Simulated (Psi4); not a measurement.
**CH3ClSi: property calculation**

- system: CH3ClSi, multiplicity 3
- method: M06-L/6-311G*, UKS, ddCOSMO solvent chloroform (Psi4 1.11)

The geometry comes from this level: GFN2-xTB.

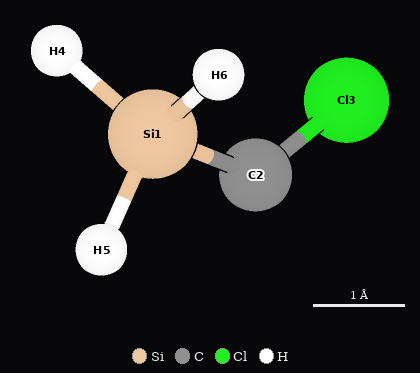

The structure (ball-and-stick view, seen at a tilt; atoms are numbered from 1 in the order of the input). Bond lengths as drawn: C–Cl 1.63 Å, C–Si 1.84 Å and H–Si 1.46 to 1.47 Å.

The input (job.inp)
```
memory 1600 mb

molecule mol {
  0 3
  Si
  C 1 R2
  Cl 2 R3 1 A3
  H 1 R4 2 A4 3 D4
  H 1 R5 4 A5 2 D5
  H 1 R6 5 A6 4 D6

  R2 = 1.839476
  R3 = 1.634051
  A3 = 135.32242
  R4 = 1.470058
  A4 = 111.49223
  D4 = 60.65355
  R5 = 1.458446
  A5 = 110.93715
  D5 = -115.72951
  R6 = 1.470197
  A6 = 110.96952
  D6 = 119.76721
  symmetry c1
  no_reorient
  no_com
}

set basis 6-311G*
set reference uks
set scf_type cd
set diis_max_vecs 3
set dft_nuclear_scheme treutler
set guess sad
set maxiter 50
set ddx true
set ddx_model cosmo
set ddx_solvent chloroform
set ddx_radii_set bondi

energy_value, wavefunction = energy("m06-l", return_wfn=True)
oeprop(wavefunction, "DIPOLE", "MULLIKEN_CHARGES", "LOWDIN_CHARGES", "NO_OCCUPATIONS", "WIBERG_LOWDIN_INDICES")
```

Machine: 1 thread of Intel Xeon @ 2.50GHz (Skylake/Cascade Lake), 192 GiB of memory available, shared host.

Launched with:
```bash
psi4 -n 1 job.inp job.out
```

The program's output
```
Psi4 1.11 release

  PCM or DDX continuum solvation does not make use of molecular symmetry: further calculations in C1 point group.

   => Loading Basis Set <=

    Name: 6-311G*
    Role: ORBITAL
    Keyword: BASIS

         ---------------------------------------------------------
                                   SCF
                              UKS Reference
                        1 Threads,   1525 MiB Core
         ---------------------------------------------------------

  ==> Geometry <==

    Molecular point group: c1
    Full point group: C1

    Geometry (in Angstrom), charge = 0, multiplicity = 3:

       Center              X                  Y                   Z               Mass
    ------------   -----------------  -----------------  -----------------  -----------------
         SI          -0.000008208554     0.514577539949    -1.610670047904    27.976926534650
         C           -0.000008208554     0.514577539949     0.228805952096    12.000000000000
         CL          -0.000008208554    -0.634350698178     1.390738210980    34.968852682000
         H           -1.192317099936    -0.155786596104    -2.149262617467     1.007825032230
         H            0.010153156967     1.928041005429    -1.969950597505     1.007825032230
         H            1.182774362915    -0.173477289452    -2.148336449285     1.007825032230

  Running in c1 symmetry.

  Rotational constants: A =      1.66372  B =      0.09467  C =      0.09236 [cm^-1]
  Rotational constants: A =  49877.06075  B =   2838.06120  C =   2768.91308 [MHz]
  Nuclear repulsion =  122.645181701107745

  Charge       = 0
  Multiplicity = 3
  Electrons    = 40
  Nalpha       = 21
  Nbeta        = 19

  ==> Algorithm <==

  SCF Algorithm Type is CD.
  DIIS enabled.
  MOM disabled.
  Fractional occupation disabled.
  Guess Type is SAD.
  Energy threshold   = 1.00e-06
  Density threshold  = 1.00e-06
  Integral threshold = 1.00e-12

  ==> Primary Basis <==

  Basis Set: 6-311G*
    Blend: 6-311G*
    Number of shells: 41
    Number of basis functions: 79
    Number of Cartesian functions: 82
    Spherical Harmonics?: true
    Max angular momentum: 2

  ==> DFT Potential <==

   => LibXC <=

    Version 7.1.2

   => Composite Functional: M06-L <=

    M06-L Meta-GGA XC Functional

    Deriv               =              1
    GGA                 =           TRUE
    Meta                =           TRUE

    Exchange Hybrid     =          FALSE
    MP2 Hybrid          =          FALSE

   => Exchange Functionals <=

    1.0000   XC_MGGA_X_M06_L

   => Correlation Functionals <=

    1.0000   XC_MGGA_C_M06_L

   => LibXC Density Thresholds  <==

    XC_MGGA_C_M06_L:  1.00E-12
    XC_MGGA_X_M06_L:  1.00E-15

   => Molecular Quadrature <=

    Radial Scheme          =       TREUTLER
    Pruning Scheme         =           NONE
    Nuclear Scheme         =       TREUTLER

    Blocking Scheme        =         OCTREE
    BS radius alpha        =              1
    Pruning alpha          =              1
    Radial Points          =             75
    Spherical Points       =            302
    Total Points           =         130181
    Total Blocks           =           1042
    Max Points             =            256
    Max Functions          =             75
    Weights Tolerance      =       1.00E-15

  +----------------------------------------------------------------+
  |                                                                |
  |                        888      888 Y8b    d8Y                 |
  |                        888      888  Y8b  d8Y                  |
  |                        888      888   Y8888Y                   |
  |                    .d88888  .d88888    Y88Y                    |
  |                   d88  888 d88  888    d88b                    |
  |                   888  888 888  888   d8888b                   |
  |                   Y88b 888 Y88b 888  d8Y  Y8b                  |
  |                     Y88888   Y88888 d8Y    Y8b                 |
  |                                                                |
  |                              |
  |                         Version: 0.7.0                         |
  |                                                                |
  +----------------------------------------------------------------+
    enable_fmm              = True
    eta                     = 0.1
    fmm_local_lmax          = 6
    fmm_multipole_lmax      = 9
    incore                  = False
    jacobi_n_diis           = 20
    lmax                    = 9
    logfile                 =
    maxiter                 = 100
    n_lebedev               = 302
    n_proc                  = 1
    shift                   = -1.0
    solvent_kappa           = 0.0
    solvent_epsilon         = 4.7113
    solvent_epsilon_optical = 2.085
    tol                     = 1e-08

    DDX numerical integration setup:

    dft_block_scheme     = ATOMIC
    dft_nuclear_scheme   = BECKE
    dft_pruning_scheme   = ROBUST
    dft_radial_points    = 35
    dft_radial_scheme    = BECKE
    dft_spherical_points = 110

    Cavity sphere setup (in Angstrom):

    Charge       X            Y            Z          Radius
    ------   ----------   ----------   ----------   ----------
     14.00    -0.000008     0.514578    -1.610670     2.520000
      6.00    -0.000008     0.514578     0.228806     2.040000
     17.00    -0.000008    -0.634351     1.390738     2.100000
      1.00    -1.192317    -0.155787    -2.149263     1.440000
      1.00     0.010153     1.928041    -1.969951     1.440000
      1.00     1.182774    -0.173477    -2.148336     1.440000

    Cavity sphere setup (in Bohr):

    Charge       X            Y            Z          Radius
    ------   ----------   ----------   ----------   ----------
     14.00    -0.000016     0.972411    -3.043725     4.762110
      6.00    -0.000016     0.972411     0.432381     3.855041
     17.00    -0.000016    -1.198749     2.628114     3.968425
      1.00    -2.253153    -0.294394    -4.061518     2.721206
      1.00     0.019187     3.643469    -3.722667     2.721206
      1.00     2.235120    -0.327825    -4.059768     2.721206

  ==> Integral Setup <==

  ==> CDJK: Cholesky-decomposed J/K Matrices <==

    J tasked:                     Yes
    K tasked:                      No
    wK tasked:                     No
    Integrals threads:              1
    Memory [MiB]:                 608
    Algorithm:                   Core
    Integral Cache:              NONE
    Schwarz Cutoff:             1E-12
    Cholesky tolerance:      1.00E-04
    No. Cholesky vectors:         344

  Cached 100.0% of DFT collocation blocks in 0.523 [GiB].

  Minimum eigenvalue in the overlap matrix is 7.5082901859E-03.
  Reciprocal condition number of the overlap matrix is 1.5305272665E-03.
    Using symmetric orthogonalization.

  ==> Pre-Iterations <==

  SCF Guess: Superposition of Atomic Densities via on-the-fly atomic UHF (no occupation information).

   -------------------------
    Irrep   Nso     Nmo
   -------------------------
     A         79      79
   -------------------------
    Total      79      79
   -------------------------

  ==> Iterations <==

                        Total Energy        Delta E     RMS |[F,P]|

   @UKS iter SAD:  -789.20607774086602   -7.89206e+02   0.00000e+00
   @UKS iter   1:  -789.23652032508460   -3.04426e-02   8.49355e-03 DIIS/ADIIS
   @UKS iter   2:  -788.95582052942927    2.80700e-01   1.15080e-02 DIIS/ADIIS
   @UKS iter   3:  -789.47996064731581   -5.24140e-01   1.18523e-03 DIIS/ADIIS
   @UKS iter   4:  -789.48355990685172   -3.59926e-03   6.84088e-04 DIIS/ADIIS
   @UKS iter   5:  -789.48511051872958   -1.55061e-03   1.75319e-04 DIIS/ADIIS
   @UKS iter   6:  -789.48521513022411   -1.04611e-04   1.23703e-04 DIIS/ADIIS
   @UKS iter   7:  -789.48526337599594   -4.82458e-05   7.45064e-05 DIIS
   @UKS iter   8:  -789.48528350375329   -2.01278e-05   2.64647e-05 DIIS
   @UKS iter   9:  -789.48528681315622   -3.30940e-06   1.76747e-05 DIIS
   @UKS iter  10:  -789.48528801232862   -1.19917e-06   8.86354e-06 DIIS
   @UKS iter  11:  -789.48528804191244   -2.95838e-08   8.98941e-06 DIIS
   @UKS iter  12:  -789.48528833071521   -2.88803e-07   2.93011e-06 DIIS
   @UKS iter  13:  -789.48528836038895   -2.96737e-08   1.39239e-06 DIIS
   @UKS iter  14:  -789.48528836879223   -8.40328e-09   6.41369e-07 DIIS
  Energy and wave function converged.

  ==> Post-Iterations <==

   Electrons on quadrature grid:
      Nalpha   =   20.9999988440 ; deviation = -1.156e-06
      Nbeta    =   19.0000006435 ; deviation = 6.435e-07
      Ntotal   =   39.9999994875 ; deviation = -5.125e-07

   @Spin Contamination Metric:   1.188645954E-02
   @S^2 Expected:                2.000000000E+00
   @S^2 Observed:                2.011886460E+00
   @S   Expected:                1.000000000E+00
   @S   Observed:                1.000000000E+00

    Orbital Energies [Eh]
    ---------------------

    Alpha Occupied:

       1A   -101.229734     2A    -65.832127     3A    -10.119126
       4A     -9.447953     5A     -7.157598     6A     -7.148935
       7A     -7.148873     8A     -5.249068     9A     -3.559393
      10A     -3.557610    11A     -3.557606    12A     -0.882029
      13A     -0.619085    14A     -0.505739    15A     -0.394229
      16A     -0.381251    17A     -0.380219    18A     -0.332350
      19A     -0.330008    20A     -0.215834    21A     -0.194029

    Alpha Virtual:

      22A      0.003465    23A      0.032030    24A      0.064415
      25A      0.066627    26A      0.090806    27A      0.163445
      28A      0.164432    29A      0.225521    30A      0.262088
      31A      0.291793    32A      0.301293    33A      0.318213
      34A      0.363641    35A      0.364772    36A      0.405948
      37A      0.431743    38A      0.447020    39A      0.463091
      40A      0.575345    41A      0.650837    42A      0.662072
      43A      0.747440    44A      0.784756    45A      0.793654
      46A      0.823708    47A      0.848769    48A      0.865239
      49A      0.874519    50A      0.918381    51A      1.103058
      52A      1.141462    53A      1.184746    54A      1.228455
      55A      1.357034    56A      1.393712    57A      1.516484
      58A      1.771185    59A      1.948429    60A      2.192777
      61A      2.215028    62A      2.390808    63A      2.444193
      64A      2.487220    65A      2.493757    66A      2.693959
      67A      2.743137    68A      3.137236    69A      5.408890
      70A      9.608754    71A     11.346168    72A     11.357874
      73A     11.480447    74A     23.448580    75A     25.640844
      76A     25.678504    77A     26.078906    78A    141.373264
      79A    216.255040

    Beta Occupied:

       1A   -101.227928     2A    -65.831996     3A    -10.093684
       4A     -9.446347     5A     -7.156283     6A     -7.145465
       7A     -7.145308     8A     -5.248995     9A     -3.559102
      10A     -3.557607    11A     -3.557543    12A     -0.859902
      13A     -0.569652    14A     -0.486487    15A     -0.370828
      16A     -0.350146    17A     -0.349670    18A     -0.324731
      19A     -0.321745

    Beta Virtual:

      20A     -0.107075    21A     -0.094131    22A      0.023109
      23A      0.044745    24A      0.076923    25A      0.079096
      26A      0.100104    27A      0.163285    28A      0.163375
      29A      0.237521    30A      0.266075    31A      0.296416
      32A      0.300232    33A      0.319211    34A      0.366815
      35A      0.370914    36A      0.410375    37A      0.468710
      38A      0.506129    39A      0.516388    40A      0.599323
      41A      0.663288    42A      0.685549    43A      0.775635
      44A      0.809595    45A      0.814567    46A      0.858562
      47A      0.869293    48A      0.879320    49A      0.884568
      50A      0.956333    51A      1.133998    52A      1.151280
      53A      1.194427    54A      1.239298    55A      1.502970
      56A      1.526545    57A      1.614930    58A      1.856195
      59A      2.038128    60A      2.229622    61A      2.253623
      62A      2.401270    63A      2.447532    64A      2.476405
      65A      2.496481    66A      2.790625    67A      2.841214
      68A      3.168712    69A      5.413305    70A      9.609160
      71A     11.346445    72A     11.358627    73A     11.484756
      74A     23.414322    75A     25.637706    76A     25.674503
      77A     26.088613    78A    141.373455    79A    216.256483

    Final Occupation by Irrep:
              A
    DOCC [    19 ]
    SOCC [     2 ]
    NA   [    21 ]
    NB   [    19 ]

  @UKS Final Energy:  -789.48528836879223

   => Energetics <=

    Nuclear Repulsion Energy =            122.6451817011077452
    One-Electron Energy =               -1333.1336073926249810
    Two-Electron Energy =                 476.7322910031807623
    DFT Exchange-Correlation Energy =     -55.7284709683164934
    Empirical Dispersion Energy =           0.0000000000000000
    VV10 Nonlocal Energy =                  0.0000000000000000
    DD Solvation Energy =                 -0.0006827121392244
    Total Energy =                       -789.4852883687922258

  UHF NO Occupations:
  HONO-2 :   19  A 1.9966531
  HONO-1 :   20  A 1.0000000
  HONO-0 :   21  A 1.0000000
  LUNO+0 :   22  A 0.0033469
  LUNO+1 :   23  A 0.0010000
  LUNO+2 :   24  A 0.0009477
  LUNO+3 :   25  A 0.0005583

Computation Completed

Properties will be evaluated at   0.000000,   0.000000,   0.000000 [a0]

Properties computed using the SCF density matrix

 Multipole Moments:

 ------------------------------------------------------------------------------------
     Multipole            Electronic (a.u.)      Nuclear  (a.u.)        Total (a.u.)
 ------------------------------------------------------------------------------------

 L = 1.  Multiply by 2.5417464519 to convert [e a0] to [Debye]
 Dipole X            :         -0.0006955            0.0005796           -0.0001159
 Dipole Y            :         -2.2648093            2.0907288           -0.1740804
 Dipole Z            :          6.9060683           -7.1838790           -0.2778107
 Magnitude           :                                                    0.3278457

 ------------------------------------------------------------------------------------

	total time  =         27 seconds =       0.45 minutes

Properties will be evaluated at   0.000000,   0.000000,   0.000000 [a0]
OEProp: No title given, name of density matrix used for the following properties is 'SCF alpha density'

 Multipole Moments:

 ------------------------------------------------------------------------------------
     Multipole            Electronic (a.u.)      Nuclear  (a.u.)        Total (a.u.)
 ------------------------------------------------------------------------------------

 L = 1.  Multiply by 2.5417464519 to convert [e a0] to [Debye]
 Dipole X            :         -0.0006955            0.0005796           -0.0001159
 Dipole Y            :         -2.2648093            2.0907288           -0.1740804
 Dipole Z            :          6.9060683           -7.1838790           -0.2778107
 Magnitude           :                                                    0.3278457

 ------------------------------------------------------------------------------------
  Mulliken Charges: (a.u.)
   Center  Symbol    Alpha    Beta     Spin     Total
       1    SI     6.73020  6.71733  0.01288  0.55247
       2     C     4.05529  2.35282  1.70247 -0.40812
       3    CL     8.57403  8.37377  0.20025  0.05220
       4     H     0.55418  0.51202  0.04217 -0.06620
       5     H     0.53210  0.53204  0.00006 -0.06414
       6     H     0.55419  0.51202  0.04218 -0.06621

   Total alpha = 21.00000, Total beta = 19.00000, Total charge =  0.00000

  Lowdin Charges: (a.u.)
   Center  Symbol    Alpha    Beta     Spin     Total
       1    SI     6.78906  6.73800  0.05105  0.47294
       2     C     4.03543  2.41598  1.61945 -0.45141
       3    CL     8.48850  8.24119  0.24731  0.27031
       4     H     0.56904  0.52966  0.03938 -0.09870
       5     H     0.54899  0.54553  0.00346 -0.09452
       6     H     0.56899  0.52964  0.03935 -0.09863

  Total alpha = 21.00000, Total beta = 19.00000, Total charge =  0.00000

  Wiberg Bond Indices using Orthogonal Lowdin Orbitals:

  Total Bond Index:
  Irrep: 1 Size: 6 x 6

                 1                   2                   3                   4                   5

    1     0.00000000000000     1.15758852699654     0.10427187684979     0.94605437367408     0.96035670662800
    2     1.15758852699654     0.00000000000000     1.79039027946449     0.04279688615007     0.03221267741675
    3     0.10427187684979     1.79039027946449     0.00000000000000     0.00776959500298     0.01205762240236
    4     0.94605437367408     0.04279688615007     0.00776959500298     0.00000000000000     0.00973123507754
    5     0.96035670662800     0.03221267741675     0.01205762240236     0.00973123507754     0.00000000000000
    6     0.94607889761370     0.04277415839474     0.00778085233634     0.01150515649965     0.00971140754316

                 6

    1     0.94607889761370
    2     0.04277415839474
    3     0.00778085233634
    4     0.01150515649965
    5     0.00971140754316
    6     0.00000000000000

  Alpha Contribution:
  Irrep: 1 Size: 6 x 6

                 1                   2                   3                   4                   5

    1     0.00000000000000     0.65186131391288     0.05767458220700     0.46702761628395     0.47757447904453
    2     0.65186131391288     0.00000000000000     0.73976391588845     0.02410087220284     0.01797300994282
    3     0.05767458220700     0.73976391588845     0.00000000000000     0.00256848522930     0.00605617449705
    4     0.46702761628395     0.02410087220284     0.00256848522930     0.00000000000000     0.00542830679338
    5     0.47757447904453     0.01797300994282     0.00605617449705     0.00542830679338     0.00000000000000
    6     0.46710947080615     0.02403996232253     0.00256454741503     0.00667581116988     0.00540537487783

                 6

    1     0.46710947080615
    2     0.02403996232253
    3     0.00256454741503
    4     0.00667581116988
    5     0.00540537487783
    6     0.00000000000000

  Beta Contribution:
  Irrep: 1 Size: 6 x 6

                 1                   2                   3                   4                   5

    1     0.00000000000000     0.50572721308366     0.04659729464279     0.47902675739013     0.48278222758347
    2     0.50572721308366     0.00000000000000     1.05062636357603     0.01869601394722     0.01423966747392
    3     0.04659729464279     1.05062636357603     0.00000000000000     0.00520110977368     0.00600144790530
    4     0.47902675739013     0.01869601394722     0.00520110977368     0.00000000000000     0.00430292828416
    5     0.48278222758347     0.01423966747392     0.00600144790530     0.00430292828416     0.00000000000000
    6     0.47896942680755     0.01873419607221     0.00521630492131     0.00482934532977     0.00430603266533

                 6

    1     0.47896942680755
    2     0.01873419607221
    3     0.00521630492131
    4     0.00482934532977
    5     0.00430603266533
    6     0.00000000000000

  Atomic Valences:

 #  #
 Irrep: 1
      1:    4.114350381762119
      2:    3.065762528422585
      3:    1.922270226055958
      4:    1.017857246404311
      5:    1.024069649067795
      6:    1.017850472387591

  Natural Orbital Occupations:

  Alpha Occupations:
  HONO-2 :   19  A    1.000
  HONO-1 :   20  A    1.000
  HONO-0 :   21  A    1.000
  LUNO+0 :   22  A    0.000
  LUNO+1 :   23  A    0.000
  LUNO+2 :   24  A    0.000
  LUNO+3 :   25  A    0.000

  Beta Occupations:
  HONO-2 :   17  A    1.000
  HONO-1 :   18  A    1.000
  HONO-0 :   19  A    1.000
  LUNO+0 :   20  A    0.000
  LUNO+1 :   21  A    0.000
  LUNO+2 :   22  A    0.000
  LUNO+3 :   23  A    0.000

  Total Occupations:
  HONO-2 :   17  A    2.000
  HONO-1 :   18  A    2.000
  HONO-0 :   19  A    2.000
  LUNO+0 :   20  A    1.000
  LUNO+1 :   21  A    1.000
  LUNO+2 :   22  A    0.000
  LUNO+3 :   23  A    0.000

    Psi4 run time: 0:00:27.03
```

Summary

- outcome: converged
- total energy: −789.485288 hartree
- solvation energy: −0.000683 hartree
- basis functions: 79
- ⟨S²⟩: 2.012
- dipole moment: 0.83 D
- wall time: 29 s
- peak memory: 0.78 GiB

Settings chosen away from the usual ones: diis_max_vecs set to 3; dft_nuclear_scheme set to treutler; guess set to sad.
